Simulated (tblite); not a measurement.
## Geometry relaxation of C2H10FNSi4

C2H10FNSi4, SMILES N#C[SiH2]C[Si](F)([SiH3])[SiH3], computed with GFN2-xTB geometry optimisation, gas phase (tblite 0.8.0).

It belongs to a series of runs on one base structure; here: constitutional isomer.

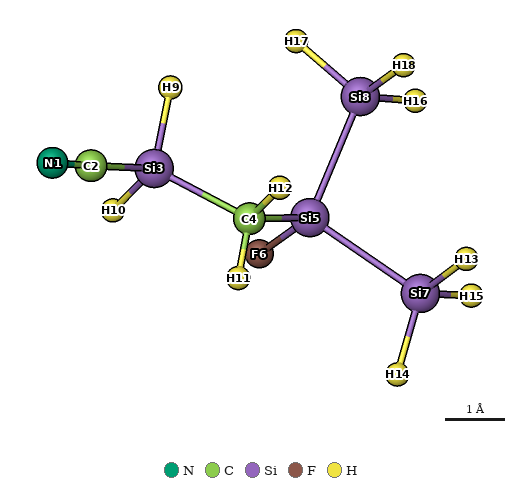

The input geometry (ball-and-stick view, seen at a tilt; atoms are numbered from 1 in the order of the input). Bond lengths as drawn: C–H 1.08 to 1.10 Å, C–N 1.17 Å, C–Si 1.84 to 1.87 Å, F–Si 1.61 Å, H–Si 1.48 to 1.50 Å and Si–Si 2.30 to 2.31 Å.

The input:
```
{"job": {"kind": "relax", "xc": "GFN2-xTB", "basis": "xTB"}, "charge": 0, "multiplicity": 1}
N      4.865900     1.052800     0.514400
C      3.877200     0.520600     0.179100
Si     2.289900    -0.335000    -0.315400
C      0.822200     0.793500    -0.036300
Si    -0.713300    -0.115500    -0.503800
F     -0.541400    -0.690900    -2.001100
Si    -2.498900     1.355600    -0.428600
Si    -1.310900    -1.756300     0.987200
H      2.107700    -1.575600     0.483000
H      2.350400    -0.730000    -1.744600
H      0.938300     1.694500    -0.627200
H      0.783300     1.092400     1.023900
H     -2.639600     1.879300     0.969300
H     -2.253100     2.502300    -1.337700
H     -3.768300     0.684200    -0.808800
H     -2.630400    -2.360200     0.635900
H     -0.281600    -2.824400     1.012900
H     -1.406200    -1.180900     2.346100
```

The first line tells a small driver script what to run in tblite; the rest is the geometry in Å.

Machine: 1 CPU thread, shared host.

Launch command:
```bash
OMP_NUM_THREADS=1 python <driver script> task.json out
```

What the program printed:
```
step      E/eV     max force
  0    -650.90916    3.083
  1    -650.77134    9.992
  2    -651.06833    0.486
  3    -651.09076    0.324
  4    -651.11931    0.358
  5    -651.13231    0.400
  6    -651.17389    0.427
  7    -651.19687    0.348
  8    -651.21197    0.275
  9    -651.22151    0.269
 10    -651.23137    0.189
 11    -651.23843    0.207
 12    -651.24402    0.169
 13    -651.24903    0.189
 14    -651.25454    0.196
 15    -651.26027    0.193
 16    -651.26429    0.127
 17    -651.26615    0.103
 18    -651.26747    0.107
 19    -651.26918    0.154
 20    -651.27130    0.145
 21    -651.27364    0.129
 22    -651.27596    0.136
 23    -651.27812    0.121
 24    -651.28014    0.161
 25    -651.28203    0.132
 26    -651.28370    0.112
 27    -651.28536    0.137
 28    -651.28721    0.124
 29    -651.28883    0.115
 30    -651.28982    0.065
 31    -651.29039    0.055
 32    -651.29090    0.056
 33    -651.29147    0.077
 34    -651.29199    0.060
 35    -651.29236    0.044
 36    -651.29269    0.041
 37    -651.29315    0.062
 38    -651.29386    0.086
 39    -651.29473    0.079
 40    -651.29550    0.082
 41    -651.29605    0.070
 42    -651.29653    0.062
 43    -651.29709    0.070
 44    -651.29770    0.069
 45    -651.29826    0.062
 46    -651.29872    0.056
 47    -651.29907    0.042
 48    -651.29930    0.036
 49    -651.29945    0.031
 50    -651.29958    0.037
 51    -651.29977    0.038
 52    -651.30002    0.039
 53    -651.30027    0.039
 54    -651.30043    0.025
 55    -651.30053    0.025
 56    -651.30066    0.033
 57    -651.30088    0.045
 58    -651.30122    0.054
 59    -651.30155    0.039
 60    -651.30174    0.037
 61    -651.30184    0.032
 62    -651.30198    0.036
 63    -651.30219    0.049
 64    -651.30244    0.045
 65    -651.30260    0.024
 66    -651.30267    0.017
 67    -651.30271    0.015
 68    -651.30278    0.026
 69    -651.30287    0.031
 70    -651.30297    0.023
 71    -651.30302    0.012
 72    -651.30304    0.009
```

Trajectory as extended XYZ (Å, eV, eV/Å), 12 of the 73 frames kept, from step=0 to step=72:
```
18
Properties=species:S:1:pos:R:3:forces:R:3 step=0 energy=-650.90916
N     4.8659    1.0528    0.5144   -2.6050  -1.3850  -0.8950
C     3.8772    0.5206    0.1791    2.4690   1.2900   0.8580
Si    2.2899   -0.3350   -0.3154    0.4130  -0.8080  -0.3520
C     0.8222    0.7935   -0.0363    0.9870   0.5690   0.6310
Si   -0.7133   -0.1155   -0.5038   -1.9510  -0.0960   0.4280
F    -0.5414   -0.6909   -2.0011    0.2000  -0.1460  -0.3840
Si   -2.4989    1.3556   -0.4286   -0.1180   0.3750  -0.1050
Si   -1.3109   -1.7563    0.9872    0.0960  -0.6440   0.0570
H     2.1077   -1.5756    0.4830    0.2220   0.3290  -0.0380
H     2.3504   -0.7300   -1.7446    0.1950   0.2030   0.3100
H     0.9383    1.6945   -0.6272    0.0220   0.2600  -0.0200
H     0.7833    1.0924    1.0239   -0.0700  -0.0060  -0.3950
H    -2.6396    1.8793    0.9693   -0.0190  -0.1550  -0.5520
H    -2.2531    2.5023   -1.3377   -0.2590  -0.1330   0.2410
H    -3.7683    0.6842   -0.8088    0.2950   0.2710   0.1200
H    -2.6304   -2.3602    0.6359    0.4560   0.1720   0.1760
H    -0.2816   -2.8244    1.0129   -0.3180   0.0540   0.1440
H    -1.4062   -1.1809    2.3461   -0.0160  -0.1500  -0.2240
18
Properties=species:S:1:pos:R:3:forces:R:3 step=7 energy=-651.19687
N     4.8247    1.0430    0.4995    0.1470   0.0590   0.0490
C     3.8797    0.4843    0.1760   -0.1060   0.0210  -0.0340
Si    2.3103   -0.3806   -0.3408   -0.1210  -0.0120  -0.0370
C     0.8312    0.7741   -0.0506    0.1480   0.1560   0.1690
Si   -0.8264   -0.0845   -0.4587    0.1890  -0.0430   0.0770
F    -0.5258   -0.6748   -1.9525   -0.0650  -0.0570  -0.1140
Si   -2.5414    1.4321   -0.4751    0.1320  -0.0500  -0.0590
Si   -1.2745   -1.8242    0.9910    0.0450  -0.0170  -0.0990
H     2.1885   -1.5596    0.5250    0.0670  -0.0120  -0.0170
H     2.4399   -0.7016   -1.7621    0.0830  -0.0130   0.0320
H     0.9578    1.7050   -0.6065   -0.0270  -0.1120  -0.2150
H     0.7977    1.1063    0.9879    0.0440  -0.1490   0.1090
H    -2.6654    1.8848    0.8990   -0.0870   0.2090   0.2280
H    -2.3315    2.5745   -1.3413   -0.0980   0.2620  -0.1520
H    -3.7749    0.7461   -0.8010   -0.3170  -0.0200  -0.1420
H    -2.5887   -2.3781    0.6761   -0.0540  -0.1450  -0.0210
H    -0.2998   -2.9109    1.0668   -0.0210  -0.0670   0.0280
H    -1.4103   -1.2296    2.3157    0.0400  -0.0100   0.1980
18
Properties=species:S:1:pos:R:3:forces:R:3 step=13 energy=-651.24903
N     4.8223    1.0393    0.4982    0.1260   0.0770   0.0460
C     3.8713    0.4924    0.1716    0.0370   0.0570   0.0120
Si    2.3181   -0.3916   -0.3479   -0.0450   0.0440   0.0160
C     0.8513    0.7737   -0.0376   -0.1070  -0.0870  -0.0130
Si   -0.8256   -0.0759   -0.4367   -0.0660   0.0180   0.0240
F    -0.5439   -0.6757   -1.9415   -0.0630   0.0290   0.0680
Si   -2.5635    1.4716   -0.4991    0.0740  -0.0610   0.0080
Si   -1.2632   -1.8557    0.9987    0.0080   0.0870  -0.0520
H     2.2420   -1.5603    0.5336   -0.0040  -0.0620  -0.0320
H     2.5015   -0.6977   -1.7645   -0.0100  -0.0450  -0.0080
H     0.9621    1.6780   -0.6451    0.0090  -0.0980   0.1340
H     0.8292    1.0872    1.0112    0.0740   0.0290  -0.1720
H    -2.7011    1.9419    0.8853   -0.0390   0.0810  -0.0380
H    -2.4050    2.6485   -1.3627   -0.0410  -0.0680   0.0350
H    -3.8245    0.7994   -0.8341    0.0290   0.0780  -0.0500
H    -2.5729   -2.4294    0.6861   -0.0210  -0.0630  -0.0290
H    -0.3142   -2.9682    1.0964    0.0060   0.0200  -0.0260
H    -1.3927   -1.2711    2.3362    0.0340  -0.0360   0.0760
18
Properties=species:S:1:pos:R:3:forces:R:3 step=20 energy=-651.27130
N     4.8450    1.0593    0.5071   -0.0640   0.0060  -0.0140
C     3.8866    0.5226    0.1799    0.0160  -0.0220   0.0060
Si    2.3402   -0.3935   -0.3446    0.0170   0.0380   0.0240
C     0.8493    0.7421   -0.0404    0.0060   0.0360   0.0170
Si   -0.8476   -0.0771   -0.4085    0.0220   0.0760  -0.0270
F    -0.5883   -0.6675   -1.9186   -0.0540  -0.0040   0.0230
Si   -2.5681    1.4846   -0.4993   -0.1160   0.0860   0.0170
Si   -1.2711   -1.8626    1.0080   -0.0140   0.0040   0.0680
H     2.2674   -1.5794    0.5144    0.0290  -0.0250   0.0080
H     2.5218   -0.7133   -1.7577    0.0180  -0.0070  -0.0320
H     0.9613    1.6454   -0.6436   -0.0120  -0.0250  -0.0480
H     0.8584    1.0850    0.9949   -0.0100  -0.0290   0.0350
H    -2.7355    2.0055    0.8685   -0.0140  -0.0140  -0.0870
H    -2.4378    2.6597   -1.3717    0.0620  -0.0760   0.0190
H    -3.8400    0.8455   -0.8734    0.0930   0.0280   0.0270
H    -2.5629   -2.4695    0.6811   -0.0370  -0.0080   0.0070
H    -0.3161   -2.9674    1.0859    0.0770  -0.0250  -0.0420
H    -1.3713   -1.3131    2.3664   -0.0210  -0.0380  -0.0020
18
Properties=species:S:1:pos:R:3:forces:R:3 step=26 energy=-651.28370
N     4.8394    1.0954    0.5122   -0.0680  -0.0420  -0.0130
C     3.9002    0.5233    0.1889   -0.0670   0.0220  -0.0250
Si    2.3556   -0.3998   -0.3430   -0.0050  -0.0240  -0.0040
C     0.8526    0.7278   -0.0404   -0.0050  -0.0230   0.0000
Si   -0.8702   -0.0548   -0.3714    0.0050  -0.1100   0.0210
F    -0.6616   -0.6586   -1.8837   -0.0150  -0.0050  -0.0100
Si   -2.5838    1.5137   -0.4969    0.0480  -0.0140  -0.0020
Si   -1.2755   -1.8754    1.0239    0.0070   0.0110   0.0060
H     2.3066   -1.6016    0.4993    0.0040   0.0310   0.0090
H     2.5435   -0.7243   -1.7580    0.0060   0.0350   0.0200
H     0.9565    1.6196   -0.6623    0.0260   0.0100   0.0240
H     0.8657    1.0742    0.9937    0.0420   0.0430   0.0120
H    -2.7792    2.0620    0.8485   -0.0310   0.0310   0.0130
H    -2.4026    2.6529   -1.3981    0.0440   0.0220  -0.0260
H    -3.8367    0.8672   -0.8953   -0.0160  -0.0050   0.0070
H    -2.5678   -2.4924    0.6891    0.0850   0.0220   0.0370
H    -0.2770   -2.9543    1.0405   -0.0540   0.0590  -0.0190
H    -1.3747   -1.3685    2.4013   -0.0070  -0.0620  -0.0480
18
Properties=species:S:1:pos:R:3:forces:R:3 step=33 energy=-651.29147
N     4.8121    1.1080    0.5130   -0.0070   0.0160   0.0040
C     3.8763    0.5345    0.1844   -0.0090   0.0090   0.0050
Si    2.3516   -0.4115   -0.3450   -0.0090  -0.0360  -0.0220
C     0.8524    0.7154   -0.0349   -0.0100   0.0040  -0.0120
Si   -0.8793   -0.0558   -0.3464   -0.0480   0.0180   0.0110
F    -0.7147   -0.6590   -1.8648    0.0330  -0.0010   0.0190
Si   -2.5798    1.5309   -0.4948    0.0680  -0.0340  -0.0130
Si   -1.2723   -1.8789    1.0351    0.0050  -0.0190  -0.0230
H     2.3318   -1.6109    0.4997   -0.0230   0.0090   0.0020
H     2.5583   -0.7177   -1.7603   -0.0260   0.0030  -0.0040
H     0.9598    1.6004   -0.6650    0.0030   0.0270  -0.0190
H     0.8872    1.0799    0.9928   -0.0040  -0.0050   0.0220
H    -2.8190    2.1112    0.8289    0.0060   0.0280   0.0250
H    -2.3542    2.6445   -1.4192    0.0230   0.0140  -0.0090
H    -3.8289    0.8854   -0.9045   -0.0260  -0.0040  -0.0160
H    -2.5535   -2.5084    0.7042    0.0000  -0.0150  -0.0080
H    -0.2576   -2.9356    1.0007    0.0060  -0.0160   0.0070
H    -1.3790   -1.4260    2.4243    0.0190   0.0020   0.0310
18
Properties=species:S:1:pos:R:3:forces:R:3 step=39 energy=-651.29473
N     4.7847    1.1202    0.5143   -0.0220   0.0190   0.0030
C     3.8525    0.5427    0.1822    0.0130  -0.0290  -0.0110
Si    2.3385   -0.4195   -0.3529   -0.0290   0.0490   0.0110
C     0.8466    0.7192   -0.0363    0.0200  -0.0080   0.0300
Si   -0.8869   -0.0578   -0.3309    0.0780   0.0130  -0.0030
F    -0.7041   -0.6631   -1.8463   -0.0050  -0.0200  -0.0080
Si   -2.5674    1.5357   -0.4959   -0.0570   0.0490   0.0080
Si   -1.2692   -1.8901    1.0415    0.0230  -0.0050   0.0040
H     2.3163   -1.6104    0.5050   -0.0120   0.0110  -0.0310
H     2.5378   -0.7144   -1.7717   -0.0140  -0.0190   0.0180
H     0.9605    1.6053   -0.6683   -0.0430  -0.0440   0.0460
H     0.8924    1.0776    0.9949   -0.0080   0.0130  -0.0390
H    -2.8185    2.1382    0.8201    0.0230  -0.0130  -0.0360
H    -2.3128    2.6401   -1.4268    0.0030  -0.0140   0.0050
H    -3.8224    0.8980   -0.9130    0.0270   0.0330  -0.0020
H    -2.5457   -2.5250    0.7032   -0.0060  -0.0100   0.0090
H    -0.2480   -2.9404    0.9914    0.0040  -0.0160   0.0050
H    -1.3631   -1.4500    2.4378    0.0040  -0.0110  -0.0080
18
Properties=species:S:1:pos:R:3:forces:R:3 step=46 energy=-651.29872
N     4.7389    1.1532    0.5191    0.0300   0.0070   0.0030
C     3.8333    0.5424    0.1739    0.0030   0.0260  -0.0010
Si    2.3229   -0.4193   -0.3611   -0.0190   0.0150   0.0140
C     0.8409    0.7190   -0.0239   -0.0340   0.0330   0.0100
Si   -0.8893   -0.0603   -0.3087   -0.0070  -0.0400   0.0020
F    -0.7003   -0.6781   -1.8194   -0.0190  -0.0020  -0.0090
Si   -2.5531    1.5535   -0.5012   -0.0160   0.0120  -0.0050
Si   -1.2544   -1.9104    1.0481    0.0050  -0.0100   0.0180
H     2.2921   -1.6089    0.4916    0.0040  -0.0520   0.0190
H     2.5046   -0.7235   -1.7773    0.0030  -0.0070  -0.0310
H     0.9366    1.6008   -0.6610    0.0030   0.0160  -0.0080
H     0.8971    1.0884    1.0010   -0.0010  -0.0070   0.0170
H    -2.8112    2.1824    0.7999    0.0200  -0.0180  -0.0210
H    -2.2565    2.6374   -1.4432   -0.0010  -0.0020  -0.0010
H    -3.8120    0.9366   -0.9345    0.0200   0.0240   0.0030
H    -2.5291   -2.5523    0.7116    0.0040   0.0070   0.0090
H    -0.2310   -2.9584    0.9804    0.0040  -0.0020  -0.0070
H    -1.3381   -1.4961    2.4531   -0.0010   0.0000  -0.0140
18
Properties=species:S:1:pos:R:3:forces:R:3 step=52 energy=-651.30002
N     4.7309    1.1637    0.5187   -0.0150  -0.0180  -0.0200
C     3.8261    0.5521    0.1713   -0.0110  -0.0010   0.0090
Si    2.3147   -0.4172   -0.3587    0.0380  -0.0070   0.0010
C     0.8332    0.7221   -0.0179    0.0010  -0.0160  -0.0090
Si   -0.8927   -0.0677   -0.3011   -0.0360  -0.0030  -0.0110
F    -0.7113   -0.6848   -1.8139   -0.0030   0.0020   0.0100
Si   -2.5450    1.5597   -0.5069    0.0250  -0.0270  -0.0120
Si   -1.2471   -1.9220    1.0535   -0.0130   0.0170  -0.0080
H     2.2883   -1.6181    0.4854    0.0090   0.0260  -0.0070
H     2.4937   -0.7262   -1.7772   -0.0020   0.0150   0.0170
H     0.9258    1.6034   -0.6562    0.0020   0.0100  -0.0030
H     0.8942    1.0908    1.0069   -0.0190  -0.0040   0.0190
H    -2.8011    2.1929    0.7895    0.0110   0.0070   0.0230
H    -2.2356    2.6365   -1.4514    0.0110   0.0130  -0.0110
H    -3.8073    0.9583   -0.9437   -0.0170   0.0000  -0.0090
H    -2.5239   -2.5601    0.7190    0.0030  -0.0040   0.0060
H    -0.2211   -2.9657    0.9722    0.0060  -0.0100   0.0020
H    -1.3305   -1.5113    2.4586    0.0090   0.0000   0.0020
18
Properties=species:S:1:pos:R:3:forces:R:3 step=59 energy=-651.30155
N     4.7273    1.1686    0.5039    0.0070   0.0110   0.0130
C     3.8125    0.5619    0.1758    0.0300   0.0030  -0.0240
Si    2.3072   -0.4103   -0.3550   -0.0380  -0.0050   0.0020
C     0.8177    0.7183   -0.0101    0.0010  -0.0050  -0.0030
Si   -0.9054   -0.0783   -0.3036    0.0270   0.0100   0.0010
F    -0.7212   -0.6993   -1.8127    0.0080  -0.0110  -0.0190
Si   -2.5351    1.5649   -0.5200    0.0020   0.0210   0.0020
Si   -1.2418   -1.9304    1.0562    0.0040  -0.0330   0.0070
H     2.2921   -1.6130    0.4836    0.0030  -0.0050   0.0110
H     2.4812   -0.7131   -1.7750    0.0050   0.0160   0.0090
H     0.9124    1.6049   -0.6423   -0.0180  -0.0100   0.0150
H     0.8682    1.0809    1.0187   -0.0020  -0.0200  -0.0200
H    -2.7652    2.1971    0.7840   -0.0090   0.0020  -0.0140
H    -2.2051    2.6399   -1.4627    0.0020  -0.0120   0.0120
H    -3.8095    0.9900   -0.9594   -0.0060   0.0080   0.0060
H    -2.5183   -2.5750    0.7342   -0.0090  -0.0010   0.0070
H    -0.2166   -2.9774    0.9695   -0.0090   0.0220  -0.0060
H    -1.3091   -1.5231    2.4632    0.0020   0.0080   0.0010
18
Properties=species:S:1:pos:R:3:forces:R:3 step=65 energy=-651.30260
N     4.7230    1.1795    0.4984    0.0030   0.0000  -0.0060
C     3.8122    0.5687    0.1663   -0.0140   0.0030   0.0120
Si    2.3016   -0.4073   -0.3498    0.0210   0.0100  -0.0060
C     0.8049    0.7094   -0.0053   -0.0010  -0.0020   0.0060
Si   -0.9149   -0.0893   -0.3060   -0.0060  -0.0170  -0.0010
F    -0.7301   -0.7143   -1.8144    0.0080   0.0010   0.0060
Si   -2.5268    1.5721   -0.5273   -0.0050  -0.0110   0.0060
Si   -1.2420   -1.9405    1.0606   -0.0060   0.0160  -0.0080
H     2.2983   -1.6112    0.4883    0.0000   0.0090  -0.0030
H     2.4748   -0.6950   -1.7722    0.0000  -0.0120  -0.0120
H     0.8934    1.6020   -0.6289    0.0040  -0.0010   0.0010
H     0.8490    1.0637    1.0258    0.0010  -0.0050   0.0100
H    -2.7491    2.2114    0.7741   -0.0090   0.0030  -0.0070
H    -2.1723    2.6372   -1.4702    0.0030   0.0080  -0.0050
H    -3.8112    1.0209   -0.9691    0.0050   0.0070   0.0080
H    -2.5188   -2.5899    0.7512   -0.0090  -0.0010   0.0110
H    -0.2100   -2.9763    0.9577    0.0100  -0.0140  -0.0050
H    -1.2906   -1.5349    2.4691   -0.0040   0.0080  -0.0060
18
Properties=species:S:1:pos:R:3:forces:R:3 step=72 energy=-651.30304
N     4.7257    1.1823    0.4938   -0.0050   0.0010   0.0010
C     3.8110    0.5745    0.1673   -0.0010   0.0040  -0.0060
Si    2.3026   -0.4030   -0.3516    0.0040   0.0000   0.0020
C     0.8004    0.7045   -0.0020    0.0000   0.0020  -0.0010
Si   -0.9172   -0.0968   -0.3103   -0.0040   0.0030  -0.0010
F    -0.7247   -0.7210   -1.8178    0.0010   0.0020   0.0020
Si   -2.5232    1.5720   -0.5298   -0.0040   0.0010   0.0010
Si   -1.2434   -1.9449    1.0590   -0.0020   0.0050  -0.0020
H     2.3010   -1.6045    0.4894    0.0050  -0.0050  -0.0030
H     2.4737   -0.6927   -1.7744    0.0030  -0.0040   0.0030
H     0.8873    1.6008   -0.6203    0.0010   0.0070   0.0040
H     0.8411    1.0521    1.0317    0.0040  -0.0040   0.0030
H    -2.7460    2.2147    0.7696    0.0030   0.0010   0.0050
H    -2.1639    2.6379   -1.4710    0.0030  -0.0040  -0.0030
H    -3.8136    1.0334   -0.9676    0.0010  -0.0060  -0.0040
H    -2.5240   -2.5938    0.7640    0.0000  -0.0020   0.0030
H    -0.2095   -2.9800    0.9535   -0.0080  -0.0040   0.0000
H    -1.2862   -1.5292    2.4648    0.0020   0.0020  -0.0020
```

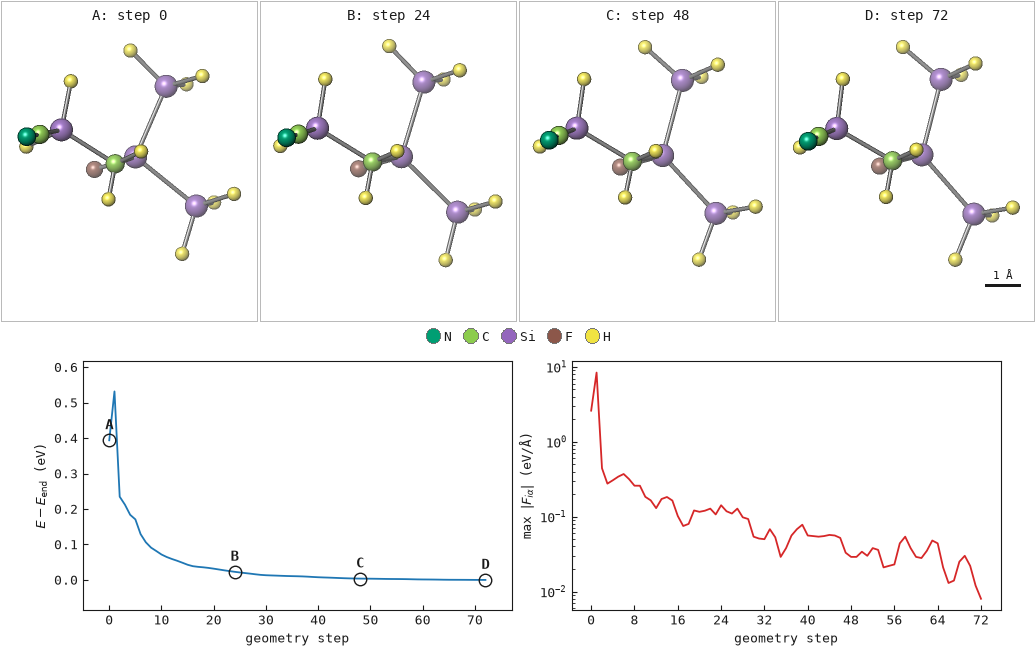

Frames of the relaxation (ball-and-stick view, seen at a tilt) above the curves, on which the letters mark them (steps are counted from 0).

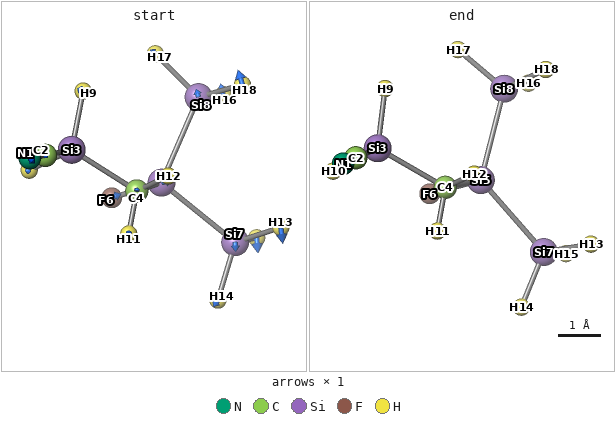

Before (left) and after (right) the relaxation, at one scale (ball-and-stick view, seen at a tilt). The blue arrows give the displacements, at true length. The atom that moves furthest after the best rigid fit is H13 (0.41 Å). By element the largest moves are H 0.41 Å, Si 0.28 Å, F 0.26 Å, N 0.19 Å, C 0.10 Å. Distances before and after: C4–Si5 1.845 → 1.920 Å, Si7–H13 1.499 → 1.467 Å, Si5–F6 1.613 → 1.643 Å, Si5–Si8 2.296 → 2.323 Å. Among the angles that change: Si7–Si5–Si8 103.4° → 122.0°, F6–Si5–Si8 112.1° → 104.8°, Si3–C4–Si5 108.5° → 115.8°. The energy falls by 0.394 eV in 72 geometry steps. Largest force component: 2.6 eV/Å at the start, 0.008 eV/Å at the end. (Atoms are counted from 1 in the order of the input.)

Key numbers:

- outcome: converged
- total energy: −651.3030 eV
- wall time: 2.8 s
- peak memory: 0.18 GiB

Hardware used: one thread of Intel Xeon at 2.5 GHz. The machine was shared with other jobs.
